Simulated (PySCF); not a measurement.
**NMR shielding calculation of C₅H₉OP**

C₅H₉OP, computed with GIAO PBE0/pcSseg-1 NMR shielding, non-relativistic, gas phase (PySCF 2.14.0).

The geometry comes from this level: GFN2-xTB. It belongs to a series of runs on one base structure; here: PBE0/pcSseg-1; level_shift 0.3. Figures and captions count atoms from 1; the log counts them from 0 in places.

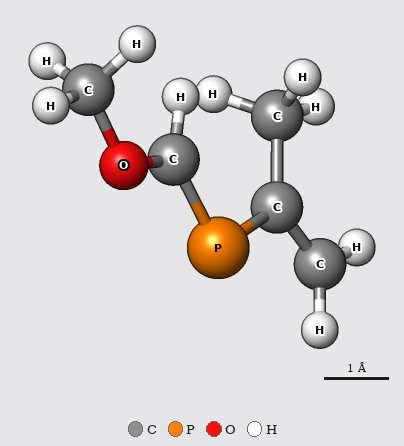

Figure 1. The structure as given in the input (ball-and-stick view, seen at a tilt).

### Summary

| quantity | value |
| --- | --- |
| outcome | converged |
| total energy | −611.960433 hartree |
| HOMO | −6.02 eV |
| LUMO | −1.22 eV |
| dipole moment | 3.22 D |
| isotropic shielding, C | −27.1 to 161.6 ppm |
| isotropic shielding, P | 146.3 ppm |
| isotropic shielding, O | 193.8 ppm |
| isotropic shielding, H | 22.6 to 29.6 ppm |
| hardware | 1 CPU thread, shared host |
| wall time | 38 s |
| peak memory | 0.82 GiB |

### Notes

Settings chosen away from the usual ones: PBE0/pcSseg-1; level_shift 0.3.

### The input
```
{"job": {"kind": "nmr", "xc": "PBE0", "basis": "pcSseg-1", "pop": true, "scf": {"level_shift": 0.3}}, "charge": 0, "multiplicity": 1}
C     -1.320196     0.404882    -2.894200
C     -0.806521     0.388935    -1.665875
C     -0.938069     1.567512    -0.751150
P      0.057104    -1.148085    -1.178364
C      0.551556    -0.790503     0.391356
O      1.243114    -1.727962     1.086150
C      1.628435    -1.371574     2.390174
H     -1.850959     1.258492    -3.285364
H     -1.225385    -0.443640    -3.550473
H     -1.488050     2.362526    -1.250529
H      0.042592     1.951236    -0.470768
H     -1.476784     1.295641     0.156272
H      0.365071     0.141906     0.912937
H      2.166012    -2.225259     2.798580
H      2.287864    -0.496592     2.384983
H      0.756618    -1.158573     3.018675
```

The first line tells a small driver script what to run in PySCF; the rest is the geometry in Å.

Launch command:
```bash
OMP_NUM_THREADS=1 python <driver script> task.json out
```

### Output
```
final grid: 127528 points
cycle   1  E = -611.8645735409  dE =  8.432e-01  |g| = 6.138e-01  |ddm| = 3.502e+00
cycle   2  E = -611.9092065725  dE = -4.463e-02  |g| = 5.367e-01  |ddm| = 8.190e-01
cycle   3  E = -611.9562052275  dE = -4.700e-02  |g| = 1.259e-01  |ddm| = 2.528e-01
cycle   4  E = -611.9600209594  dE = -3.816e-03  |g| = 4.256e-02  |ddm| = 1.430e-01
cycle   5  E = -611.9603947727  dE = -3.738e-04  |g| = 7.243e-03  |ddm| = 4.066e-02
cycle   6  E = -611.9604226902  dE = -2.792e-05  |g| = 3.449e-03  |ddm| = 1.644e-02
cycle   7  E = -611.9604295718  dE = -6.882e-06  |g| = 1.617e-03  |ddm| = 7.643e-03
cycle   8  E = -611.9604315787  dE = -2.007e-06  |g| = 7.156e-04  |ddm| = 4.424e-03
cycle   9  E = -611.9604322070  dE = -6.283e-07  |g| = 3.960e-04  |ddm| = 2.578e-03
cycle  10  E = -611.9604324086  dE = -2.016e-07  |g| = 2.267e-04  |ddm| = 1.334e-03
cycle  11  E = -611.9604324773  dE = -6.873e-08  |g| = 1.306e-04  |ddm| = 7.467e-04
cycle  12  E = -611.9604325002  dE = -2.293e-08  |g| = 7.779e-05  |ddm| = 4.079e-04
cycle  13  E = -611.9604325074  dE = -7.151e-09  |g| = 5.505e-05  |ddm| = 2.455e-04
cycle  14  E = -611.9604325099  dE = -2.516e-09  |g| = 3.736e-05  |ddm| = 1.303e-04
cycle  15  E = -611.9604325109  dE = -9.775e-10  |g| = 2.245e-05  |ddm| = 6.991e-05
level shift removed, Fock matrix diagonalised once more
converged SCF energy = -611.9604325109

GIAO shielding tensors (ppm)
atom      isotropic    diamagn.    paramagn.     s11        s22        s33       span
  0 C       52.101     250.150    -198.048    -57.068     70.995    142.377    199.445
  1 C       30.296     264.623    -234.327    -80.256      4.225    166.919    247.175
  2 C      161.592     248.465     -86.873    150.040    152.193    182.542     32.503
  3 P      146.324     968.807    -822.483   -150.078    169.410    419.639    569.717
  4 C      -27.105     261.809    -288.914   -191.768     27.525     82.929    274.696
  5 O      193.817     395.134    -201.317     50.658    216.038    314.755    264.097
  6 C      125.233     244.699    -119.465     91.022    100.697    183.981     92.959
  7 H       25.668      29.946      -4.278     22.132     24.988     29.884      7.752
  8 H       25.900      30.706      -4.806     22.628     24.515     30.556      7.928
  9 H       29.529      30.790      -1.261     25.546     28.358     34.685      9.139
 10 H       29.565      31.789      -2.223     25.661     28.727     34.308      8.647
 11 H       29.568      31.882      -2.314     25.663     28.731     34.310      8.647
 12 H       22.631      37.054     -14.423     15.953     22.472     29.468     13.514
 13 H       27.638      26.947       0.690     23.873     25.912     33.129      9.256
 14 H       28.050      29.104      -1.054     25.118     25.912     33.119      8.001
 15 H       28.050      29.190      -1.140     25.119     25.911     33.119      8.000
```

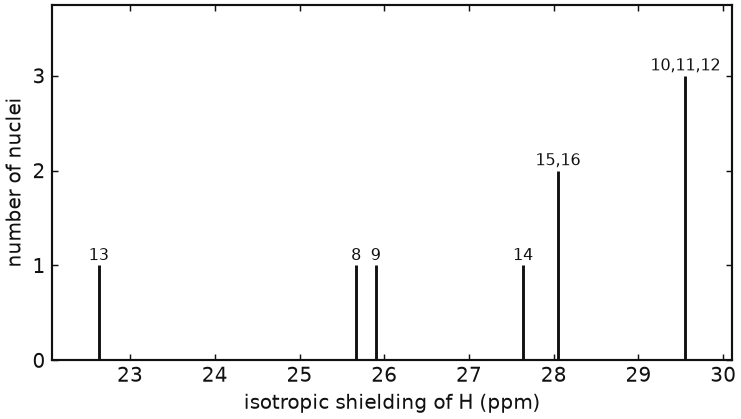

Figure 2. Isotropic shieldings of the hydrogen nuclei in this fixed geometry, labelled by atom number; shielding grows to the right, so chemical shift grows to the left. The least shielded is H13 (22.6 ppm), the most shielded H12 (29.6 ppm).

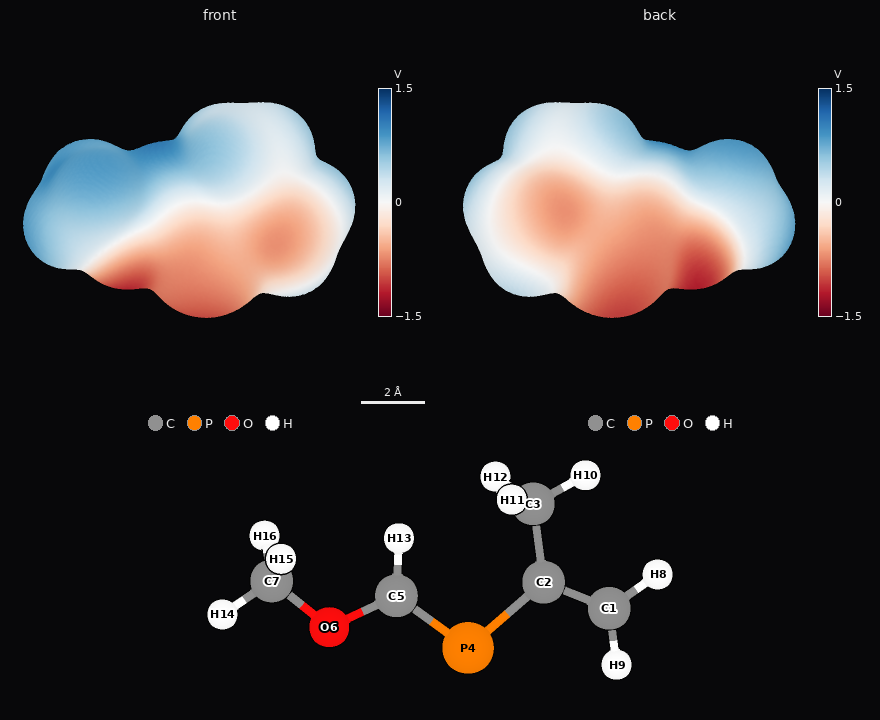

Figure 3. The molecular electrostatic potential painted on the density surface at 0.001 e/bohr³, seen at a tilt and from behind; red is negative and blue positive. The bare structure is drawn below in the same view.

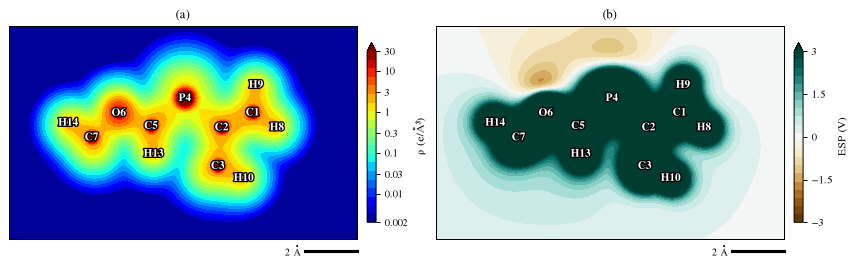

Figure 4. (a) electron density; (b) molecular electrostatic potential on the plane of atoms O6, C7 and H14. The section cuts through C, P, O and H sites. C–C (1.33 Å): ρ at the midpoint is about 2.3 e/Å³. C–P (1.68 Å): ρ is about 1.4 e/Å³ halfway. C–H (1.08 Å): ρ at the midpoint is about 2 e/Å³.

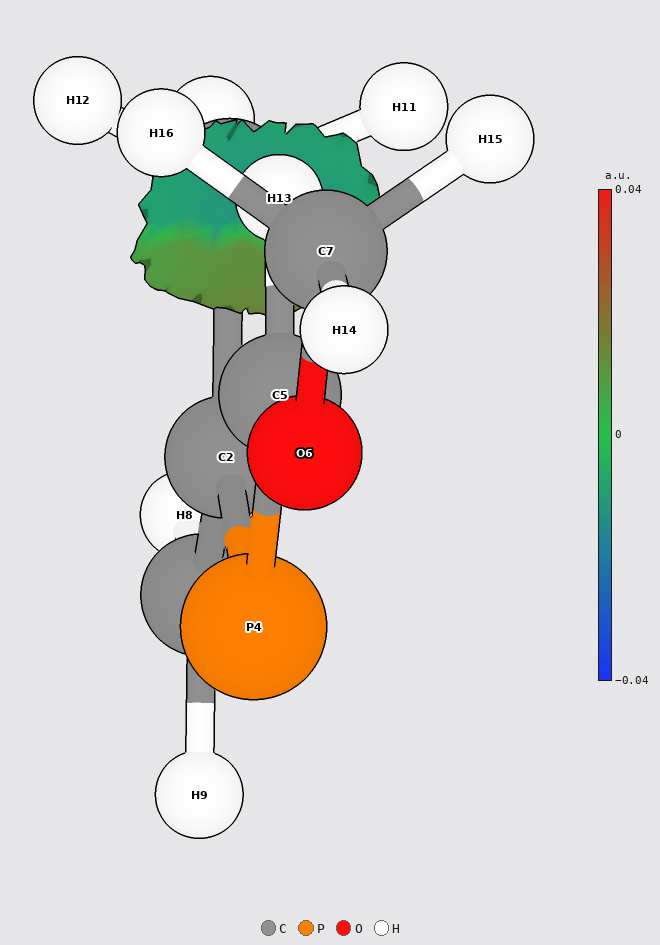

Figure 5. Non-covalent interaction (NCI) plot: the surface where the reduced density gradient is 0.5, for densities under 0.05 a.u., coloured by sign(λ₂)ρ; seen at an oblique angle.

Hardware: one thread of Intel Xeon Platinum 8488C. The machine was shared with other jobs.
